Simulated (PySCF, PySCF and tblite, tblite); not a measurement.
# C9H9F: telling isomers apart by computed NMR, part 2 of 4

PySCF and tblite. Atoms count from 0. The steps go on from the part before.

## Step 7: Shieldings, isomer B, conformer 1: PBE0/pcSseg-1

The job: settings as JSON, then the geometry in Å.

```
{"job": {"xc": "PBE0", "basis": "pcSseg-1", "kind": "nmr", "pop": false}, "charge": 0, "multiplicity": 1}
F      1.224491    -2.467730    -1.116213
C      1.936857    -1.323823    -0.857439
C      1.061871    -0.239379    -0.298641
C      1.603912     1.009882     0.031158
C      0.831615     2.035090     0.547399
C     -0.539348     1.889995     0.772368
C     -1.064028     0.665720     0.448074
C     -0.287224    -0.370468    -0.072416
C     -1.458122    -1.311265    -0.166730
C     -2.325179    -0.158163     0.412496
H      2.728193    -1.597821    -0.148273
H      2.392820    -1.013806    -1.806283
H      2.661200     1.173553    -0.124424
H      1.307523     2.976123     0.782303
H     -1.126008     2.701707     1.175268
H     -1.713313    -1.619471    -1.178517
H     -1.382776    -2.194799     0.463774
H     -3.096635     0.216025    -0.258265
H     -2.765653    -0.362118     1.386898
```

The program printed:

```text
coarse grid: 16440 points
cycle   1  E = -447.4838996332  dE =  1.800e+00  |g| = 5.416e-01  |ddm| = 4.491e+00
cycle   2  E = -447.4551805863  dE =  2.872e-02  |g| = 7.071e-01  |ddm| = 1.399e+00
cycle   3  E = -447.5449674721  dE = -8.979e-02  |g| = 9.129e-02  |ddm| = 7.835e-01
cycle   4  E = -447.5463727539  dE = -1.405e-03  |g| = 4.582e-02  |ddm| = 1.343e-01
cycle   5  E = -447.5468849930  dE = -5.122e-04  |g| = 1.470e-02  |ddm| = 6.275e-02
cycle   6  E = -447.5469390792  dE = -5.409e-05  |g| = 3.464e-03  |ddm| = 1.754e-02
cycle   7  E = -447.5469418146  dE = -2.735e-06  |g| = 6.296e-04  |ddm| = 4.332e-03
final grid: 160824 points
cycle   8  E = -447.6143827904  dE = -4.988e-05  |g| = 8.510e-03  |ddm| = 5.582e-02
cycle   9  E = -447.6143787109  dE =  4.080e-06  |g| = 1.000e-02  |ddm| = 2.136e-02
cycle  10  E = -447.6144009724  dE = -2.226e-05  |g| = 1.236e-03  |ddm| = 1.153e-02
cycle  11  E = -447.6144012290  dE = -2.566e-07  |g| = 2.532e-04  |ddm| = 1.349e-03
cycle  12  E = -447.6144012390  dE = -1.000e-08  |g| = 1.379e-04  |ddm| = 3.559e-04
cycle  13  E = -447.6144012440  dE = -4.975e-09  |g| = 2.570e-05  |ddm| = 1.734e-04
cycle  14  E = -447.6144012441  dE = -1.426e-10  |g| = 7.846e-06  |ddm| = 3.820e-05
converged SCF energy = -447.6144012441

GIAO shielding tensors (ppm)
atom      isotropic    diamagn.    paramagn.     s11        s22        s33       span
  0 F      436.476     474.219     -37.742    412.706    420.759    475.965     63.259
  1 C       98.813     236.349    -137.536     59.754     80.806    155.878     96.124
  2 C       48.521     265.101    -216.581    -34.667     21.087    159.142    193.809
  3 C       61.841     251.022    -189.181    -41.829     47.727    179.624    221.453
  4 C       54.801     254.222    -199.420    -55.088     40.753    178.739    233.826
  5 C       61.179     251.624    -190.445    -34.012     40.649    176.898    210.910
  6 C       34.353     264.203    -229.850    -74.463     18.467    159.054    233.516
  7 C       39.550     256.139    -216.590    -64.791     22.712    160.728    225.520
  8 C      155.377     249.069     -93.692    148.256    149.844    168.030     19.774
  9 C      155.663     255.045     -99.382    147.197    152.465    167.327     20.129
 10 H       25.662      27.166      -1.505     20.317     26.864     29.803      9.486
 11 H       25.662      27.168      -1.506     20.317     26.868     29.803      9.486
 12 H       24.699      32.216      -7.517     20.926     24.560     28.610      7.684
 13 H       24.242      30.121      -5.879     20.741     25.148     26.836      6.095
 14 H       24.498      31.654      -7.157     21.320     24.988     27.184      5.864
 15 H       28.260      29.356      -1.095     23.663     27.797     33.321      9.659
 16 H       28.261      29.358      -1.097     23.667     27.795     33.322      9.655
 17 H       28.449      29.597      -1.149     24.460     26.808     34.079      9.619
 18 H       28.449      29.596      -1.147     24.456     26.808     34.082      9.626
```

Wall time 31 s (1 thread of AMD EPYC 7B13, shared host).

In short: HOMO -6.97 eV, LUMO -0.32 eV; dipole 1.09 D.

## Step 8: Shieldings, isomer B, conformer 2: PBE0/pcSseg-1

The job: settings as JSON, then the geometry in Å.

```
{"job": {"xc": "PBE0", "basis": "pcSseg-1", "kind": "nmr", "pop": false}, "charge": 0, "multiplicity": 1}
F      3.350889    -0.944745     0.405517
C      2.038460    -1.342990     0.420508
C      1.096178    -0.215497     0.111405
C      1.532652     1.084380    -0.159643
C      0.648684     2.113397    -0.443652
C     -0.731923     1.919348    -0.478807
C     -1.154680     0.640607    -0.211731
C     -0.268752    -0.395028     0.075152
C     -1.372746    -1.406392     0.242780
C     -2.363310    -0.250528    -0.078120
H      1.943225    -2.145877    -0.321648
H      1.843540    -1.751720     1.420157
H      2.593049     1.287860    -0.145650
H      1.048146     3.096920    -0.644180
H     -1.404473     2.733370    -0.703151
H     -1.366701    -2.218431    -0.482792
H     -1.465822    -1.823538     1.244391
H     -2.938142    -0.383058    -0.992928
H     -3.038077     0.011170     0.734928
```

The program printed:

```text
coarse grid: 16440 points
cycle   1  E = -447.4864360306  dE =  1.797e+00  |g| = 5.385e-01  |ddm| = 4.482e+00
cycle   2  E = -447.4608914918  dE =  2.554e-02  |g| = 6.944e-01  |ddm| = 1.277e+00
cycle   3  E = -447.5469778624  dE = -8.609e-02  |g| = 8.449e-02  |ddm| = 7.121e-01
cycle   4  E = -447.5481086200  dE = -1.131e-03  |g| = 4.487e-02  |ddm| = 1.337e-01
cycle   5  E = -447.5485908097  dE = -4.822e-04  |g| = 1.457e-02  |ddm| = 6.510e-02
cycle   6  E = -447.5486435076  dE = -5.270e-05  |g| = 3.589e-03  |ddm| = 1.780e-02
cycle   7  E = -447.5486466054  dE = -3.098e-06  |g| = 5.413e-04  |ddm| = 4.217e-03
final grid: 160824 points
cycle   8  E = -447.6147817577  dE = -4.675e-05  |g| = 8.232e-03  |ddm| = 6.733e-02
cycle   9  E = -447.6147783683  dE =  3.389e-06  |g| = 9.452e-03  |ddm| = 2.190e-02
cycle  10  E = -447.6147992325  dE = -2.086e-05  |g| = 1.416e-03  |ddm| = 1.160e-02
cycle  11  E = -447.6147996082  dE = -3.757e-07  |g| = 3.154e-04  |ddm| = 1.629e-03
cycle  12  E = -447.6147996294  dE = -2.120e-08  |g| = 1.507e-04  |ddm| = 4.551e-04
cycle  13  E = -447.6147996349  dE = -5.457e-09  |g| = 2.203e-05  |ddm| = 1.662e-04
cycle  14  E = -447.6147996350  dE = -9.265e-11  |g| = 8.216e-06  |ddm| = 3.348e-05
converged SCF energy = -447.6147996350

GIAO shielding tensors (ppm)
atom      isotropic    diamagn.    paramagn.     s11        s22        s33       span
  0 F      443.058     469.521     -26.462    415.679    440.615    472.881     57.201
  1 C      101.989     241.326    -139.336     68.735     81.194    156.039     87.304
  2 C       48.345     261.834    -213.488    -35.550     19.718    160.868    196.418
  3 C       60.523     247.821    -187.298    -45.610     39.399    187.779    233.389
  4 C       53.740     254.717    -200.978    -57.029     39.580    178.668    235.697
  5 C       60.836     251.621    -190.785    -35.077     40.649    176.936    212.013
  6 C       36.223     263.860    -227.637    -72.905     22.693    158.881    231.786
  7 C       42.775     259.472    -216.697    -61.855     29.750    160.429    222.284
  8 C      157.823     250.116     -92.293    152.053    153.269    168.146     16.092
  9 C      155.864     254.716     -98.852    147.629    152.282    167.680     20.051
 10 H       25.791      28.200      -2.410     20.121     27.487     29.763      9.642
 11 H       25.791      28.205      -2.414     20.120     27.484     29.768      9.648
 12 H       24.012      31.953      -7.942     19.574     23.627     28.835      9.262
 13 H       24.103      30.215      -6.113     20.507     24.875     26.926      6.420
 14 H       24.448      31.640      -7.193     21.213     24.973     27.157      5.944
 15 H       28.585      29.578      -0.993     24.296     27.445     34.016      9.720
 16 H       28.585      29.577      -0.993     24.298     27.441     34.015      9.717
 17 H       28.399      29.590      -1.190     24.361     26.738     34.100      9.739
 18 H       28.399      29.585      -1.186     24.357     26.737     34.104      9.747
```

Run time: 31 s. Hardware: 1 thread of AMD EPYC 7B13, shared host.

In short: HOMO -6.97 eV, LUMO -0.29 eV; dipole 2.14 D.

## Step 9: Averages, isomer B: properties at PBE0/pcSseg-1

The job: settings as JSON, then the geometry in Å.

```
{"job": {"study": "conf", "smiles": "FCc1cccc2c1CC2", "search": {"seed": 7648, "n_embed": 60, "ff_keep": 14, "window": 2.5, "nmax": 4, "temps": [250, 298.15, 350], "t_ref": 298.15, "order": 0.0005}, "level": {"nmr": {"xc": "PBE0", "basis": "pcSseg-1"}}, "kind": "conf"}, "charge": 0, "multiplicity": 1}
F      3.350889    -0.944745     0.405517
C      2.038460    -1.342990     0.420508
C      1.096178    -0.215497     0.111405
C      1.532652     1.084380    -0.159643
C      0.648684     2.113397    -0.443652
C     -0.731923     1.919348    -0.478807
C     -1.154680     0.640607    -0.211731
C     -0.268752    -0.395028     0.075152
C     -1.372746    -1.406392     0.242780
C     -2.363310    -0.250528    -0.078120
H      1.943225    -2.145877    -0.321648
H      1.843540    -1.751720     1.420157
H      2.593049     1.287860    -0.145650
H      1.048146     3.096920    -0.644180
H     -1.404473     2.733370    -0.703151
H     -1.366701    -2.218431    -0.482792
H     -1.465822    -1.823538     1.244391
H     -2.938142    -0.383058    -0.992928
H     -3.038077     0.011170     0.734928
```

The program printed:

```text
conformer  sym    E(xTB)   E(DFT)   G(298.15 K)  weight  dipole/D
    1     Cs      0.006    0.217    0.124   0.4478    1.090
    2     Cs      0.000    0.000    0.000   0.5522    2.145

mean shielding (ppm) by class
class atoms           250 K   298.15 K      350 K
  0 F  0            440.192    440.111    440.049
  1 C  1            100.606    100.567    100.537
  2 C  2             48.422     48.424     48.425
  3 C  3             61.097     61.113     61.125
  4 C  4             54.202     54.215     54.225
  5 C  5             60.985      60.99     60.993
  6 C  6             35.409     35.386     35.368
  7 C  7              41.37     41.331       41.3
  8 C  8            156.757    156.727    156.704
  9 C  9            155.776    155.774    155.772
 10 H  10,11         25.735     25.733     25.732
 11 H  12            24.311     24.319     24.326
 12 H  13            24.163     24.165     24.166
 13 H  14            24.469      24.47      24.47
 14 H  15,16         28.444      28.44     28.437
 15 H  17,18         28.421     28.422     28.422
```

The search (ETKDG and KDG, MMFF94s, GFN2-xTB) embedded 60 structures, kept 2 distinct ones after the force field and 2 after xTB; 2 were carried on (window 2.5 kcal/mol at the search's own energies). Energies: PBE0/pcSseg-1 with D3(BJ).

Conformer by conformer (298 K):

```
no.  group  mirror pair  ΔE xTB  ΔE DFT    ΔG  weight (%)  μ (D)  F0–C1–C2–C3 (°)     A, B, C (GHz)
  1     Cs           no    0.01    0.22  0.12        44.8   1.09             -180  1.99, 1.32, 0.81
  2     Cs           no    0.00    0.00  0.00        55.2   2.15                0  2.32, 1.09, 0.75
```

Energies in kcal/mol. ΔG holds xTB vibrations and rotation, symmetry numbers and mirror pairs.

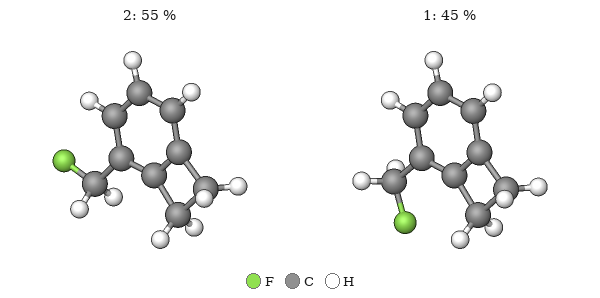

The conformers with their weights.

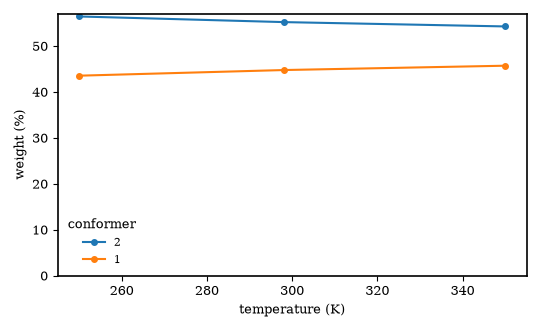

Weights against temperature.

Other ways of weighting, at the same temperature:

```
                                  scheme    2    1  mean μ (D)
                         DFT free energy   55   45        1.67
            DFT energy, symmetry counted   59   41        1.71
                        DFT energy alone   59   41        1.71
            xTB energy, symmetry counted   50   50        1.62
                         xTB free energy   46   54        1.58
                   lowest conformer only  100    0        2.15
                           equal weights   50   50        1.62
conformers found from three starts alone    0  100        1.09
```

Shifts against references run at the same level (¹³C TMS 186.9, ¹H TMS 31.72, ¹⁹F CFCl3 170.9 ppm of shielding), by class of atoms, at 298 K:

```
   atoms                                              environment   no. 2   no. 1  average
      C6                              substituted aromatic carbon   150.7   152.6    151.5
      C7                              substituted aromatic carbon   144.2   147.4    145.6
      C2                              substituted aromatic carbon   138.6   138.4    138.5
      C4                                              aromatic CH   133.2   132.1    132.7
      C5                                              aromatic CH   126.1   125.7    125.9
      C3                                              aromatic CH   126.4   125.1    125.8
      C1                 sp3 CH2 bonded to F, on an aromatic ring    84.9    88.1     86.4
      C9                              sp3 CH2 on an aromatic ring    31.1    31.3     31.2
      C8                              sp3 CH2 on an aromatic ring    29.1    31.5     30.2
     H13                               hydrogen on an aromatic CH    7.61    7.47     7.55
     H12                               hydrogen on an aromatic CH    7.70    7.02     7.40
     H14                               hydrogen on an aromatic CH    7.27    7.22     7.25
H10, H11  hydrogen on an sp3 CH2 bonded to F, on an aromatic ring    5.93    6.05     5.98
H17, H18               hydrogen on an sp3 CH2 on an aromatic ring    3.32    3.27     3.29
H15, H16               hydrogen on an sp3 CH2 on an aromatic ring    3.13    3.46     3.28
      F0                                fluorine on an sp3 carbon  -272.1  -265.5   -269.2
```

Effective distances for nuclear Overhauser effects, ⟨r⁻⁶⟩^(−1/6) over all pairs of two classes (Å): H12···H13 2.43; H13···H14 2.48; H15···H17 2.66; H10···H12 3.03; H14···H17 3.48; H10···H15 3.73.

## Step 10: GFN2-xTB relaxation, isomer C, conformer 1

The job: settings as JSON, then the geometry in Å.

```
{"job": {"xc": "GFN2-xTB", "basis": "xTB", "kind": "relax"}, "charge": 0, "multiplicity": 1}
F     -3.527800     0.011500    -0.697000
C     -2.307000    -0.542100    -0.836900
C     -1.459100    -0.123500     0.366300
C     -1.022100     1.393100     0.369100
C      0.382800     0.869100     0.262900
C      1.698300     1.245600     0.164800
C      2.653500     0.229400     0.061700
C      2.263800    -1.121000     0.060500
C      0.912800    -1.478000     0.148600
C     -0.006400    -0.448900     0.247100
H     -1.886100    -0.216000    -1.783900
H     -2.436100    -1.635800    -0.854400
H     -1.936000    -0.434500     1.317300
H     -1.385300     1.987500    -0.462900
H     -1.265300     1.920900     1.310200
H      1.993700     2.290800     0.190300
H      3.709700     0.480300    -0.002000
H      3.012000    -1.909600    -0.020500
H      0.594700    -2.509500     0.151500
```

The program printed:

```text
step      E/eV     max force
  0    -776.95257    1.206
  1    -777.00451    0.548
  2    -777.01786    0.238
  3    -777.02900    0.219
  4    -777.03579    0.159
  5    -777.03965    0.118
  6    -777.04150    0.099
  7    -777.04272    0.083
  8    -777.04329    0.061
  9    -777.04351    0.036
 10    -777.04351    0.036
 11    -777.04359    0.026
 12    -777.04373    0.021
 13    -777.04377    0.022
 14    -777.04385    0.018
 15    -777.04389    0.016
 16    -777.04392    0.013
 17    -777.04395    0.015
 18    -777.04399    0.013
 19    -777.04402    0.016
 20    -777.04405    0.014
 21    -777.04408    0.018
 22    -777.04411    0.020
 23    -777.04416    0.018
 24    -777.04420    0.017
 25    -777.04424    0.015
 26    -777.04428    0.014
 27    -777.04432    0.015
 28    -777.04435    0.014
 29    -777.04438    0.014
 30    -777.04442    0.018
 31    -777.04446    0.021
 32    -777.04452    0.020
 33    -777.04458    0.016
 34    -777.04462    0.014
 35    -777.04466    0.013
 36    -777.04469    0.013
 37    -777.04472    0.010
 38    -777.04475    0.012
 39    -777.04476    0.010
 40    -777.04478    0.010
 41    -777.04480    0.009
 42    -777.04482    0.010
 43    -777.04483    0.010
 44    -777.04484    0.008
 45    -777.04485    0.007
 46    -777.04486    0.006
 47    -777.04486    0.004
 48    -777.04487    0.003
```

The energy fell by 0.092 eV, and the atoms moved 0.04 Å (root mean square).

**GFN2-xTB relaxation, isomer C, conformer 2**

The job: settings as JSON, then the geometry in Å.

```
{"job": {"xc": "GFN2-xTB", "basis": "xTB", "kind": "relax"}, "charge": 0, "multiplicity": 1}
F     -2.473800     2.011100    -0.391200
C     -2.395800     0.773000     0.143600
C     -1.373400    -0.034800    -0.643500
C     -1.036700    -1.445900    -0.083900
C      0.355900    -0.933000     0.130400
C      1.610900    -1.256400     0.567000
C      2.594600    -0.256500     0.500600
C      2.292300     1.023500     0.003400
C      1.001500     1.313500    -0.446400
C      0.052800     0.314600    -0.365000
H     -3.386800     0.310500     0.097700
H     -2.116600     0.872600     1.208400
H     -1.657500    -0.057400    -1.700800
H     -1.576100    -1.734600     0.830800
H     -1.150800    -2.256100    -0.801500
H      1.840200    -2.241100     0.969000
H      3.605300    -0.468000     0.849700
H      3.059800     1.774800    -0.043400
H      0.744400     2.299500    -0.832400
```

The program printed:

```text
step      E/eV     max force
  0    -776.95334    1.305
  1    -776.99986    0.434
  2    -777.00847    0.240
  3    -777.01717    0.213
  4    -777.02300    0.226
  5    -777.02587    0.099
  6    -777.02729    0.099
  7    -777.02805    0.071
  8    -777.02849    0.056
  9    -777.02874    0.028
 10    -777.02874    0.028
 11    -777.02885    0.026
 12    -777.02903    0.025
 13    -777.02910    0.026
 14    -777.02936    0.036
 15    -777.02956    0.038
 16    -777.02975    0.033
 17    -777.02991    0.030
 18    -777.03009    0.028
 19    -777.03026    0.030
 20    -777.03038    0.022
 21    -777.03045    0.020
 22    -777.03051    0.020
 23    -777.03057    0.016
 24    -777.03062    0.013
 25    -777.03066    0.014
 26    -777.03070    0.013
 27    -777.03073    0.014
 28    -777.03076    0.014
 29    -777.03079    0.016
 30    -777.03082    0.019
 31    -777.03087    0.020
 32    -777.03091    0.015
 33    -777.03094    0.011
 34    -777.03096    0.011
 35    -777.03098    0.013
 36    -777.03101    0.014
 37    -777.03103    0.016
 38    -777.03105    0.014
 39    -777.03107    0.014
 40    -777.03110    0.014
 41    -777.03112    0.014
 42    -777.03115    0.017
 43    -777.03117    0.016
 44    -777.03120    0.016
 45    -777.03123    0.015
 46    -777.03124    0.010
 47    -777.03125    0.006
 48    -777.03126    0.005
 49    -777.03127    0.005
 50    -777.03127    0.005
 51    -777.03127    0.005
 52    -777.03128    0.005
 53    -777.03128    0.007
 54    -777.03129    0.006
 55    -777.03130    0.008
 56    -777.03130    0.006
 57    -777.03131    0.005
 58    -777.03131    0.005
 59    -777.03131    0.004
```

Gain 0.078 eV; displacement 0.04 Å root mean square.

## Step 11: GFN2-xTB relaxation, isomer C, conformer 3

The job: settings as JSON, then the geometry in Å.

```
{"job": {"xc": "GFN2-xTB", "basis": "xTB", "kind": "relax"}, "charge": 0, "multiplicity": 1}
F     -2.066300     0.506300     1.664100
C     -2.424400     0.706900     0.353100
C     -1.418700     0.004700    -0.547600
C     -1.007300    -1.445800    -0.167500
C      0.386400    -0.914000    -0.014500
C      1.681200    -1.246800     0.278100
C      2.634100    -0.216200     0.250200
C      2.262500     1.103000    -0.066700
C      0.932300     1.402300    -0.373300
C      0.014500     0.372300    -0.333300
H     -2.456800     1.778200     0.173600
H     -3.429400     0.292300     0.226300
H     -1.760900     0.086600    -1.586800
H     -1.461300    -1.841200     0.755000
H     -1.165800    -2.181100    -0.953200
H      1.961300    -2.261100     0.547600
H      3.673400    -0.433800     0.493000
H      3.007400     1.877700    -0.084200
H      0.628000     2.419000    -0.621600
```

The program printed:

```text
step      E/eV     max force
  0    -776.94326    1.235
  1    -776.98169    0.411
  2    -776.98924    0.238
  3    -776.99843    0.254
  4    -777.00397    0.235
  5    -777.00734    0.105
  6    -777.00881    0.074
  7    -777.00941    0.052
  8    -777.00970    0.037
  9    -777.00970    0.037
 10    -777.00982    0.034
 11    -777.00999    0.029
 12    -777.01008    0.027
 13    -777.01023    0.021
 14    -777.01031    0.018
 15    -777.01037    0.017
 16    -777.01042    0.020
 17    -777.01047    0.019
 18    -777.01053    0.020
 19    -777.01058    0.016
 20    -777.01062    0.017
 21    -777.01067    0.017
 22    -777.01073    0.023
 23    -777.01080    0.022
 24    -777.01085    0.016
 25    -777.01088    0.013
 26    -777.01091    0.012
 27    -777.01093    0.011
 28    -777.01094    0.007
 29    -777.01095    0.006
 30    -777.01096    0.006
 31    -777.01096    0.009
 32    -777.01098    0.009
 33    -777.01099    0.009
 34    -777.01101    0.009
 35    -777.01103    0.011
 36    -777.01105    0.011
 37    -777.01107    0.012
 38    -777.01109    0.014
 39    -777.01111    0.012
 40    -777.01113    0.012
 41    -777.01114    0.009
 42    -777.01115    0.007
 43    -777.01116    0.007
 44    -777.01117    0.006
 45    -777.01118    0.007
 46    -777.01118    0.008
 47    -777.01119    0.006
 48    -777.01119    0.004
```

The energy fell by 0.068 eV, and the atoms moved 0.03 Å (root mean square).

(Continued in part 3 of 4.)
